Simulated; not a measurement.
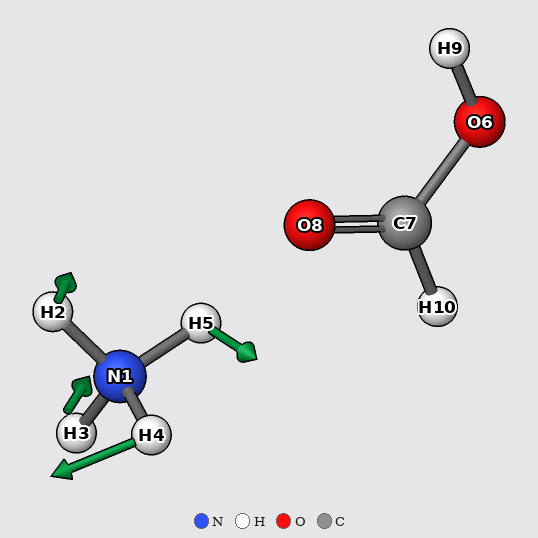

The arrows show one normal mode. Charge +1, singlet. Harmonic vibrations computed with RKS PBE0-D4/def2-TZVP at a stationary point of the same level.

### Estimate its harmonic wavenumber.

382 cm⁻¹; it is mode 5 of 24 counted from the lowest.

Cost: the PBE0-D4/def2-TZVP vibrational analysis behind this (10 atoms in its input) took 53 s of wall time on 4 threads of AMD EPYC 7R43. The host was shared with other jobs. The program was a development build.
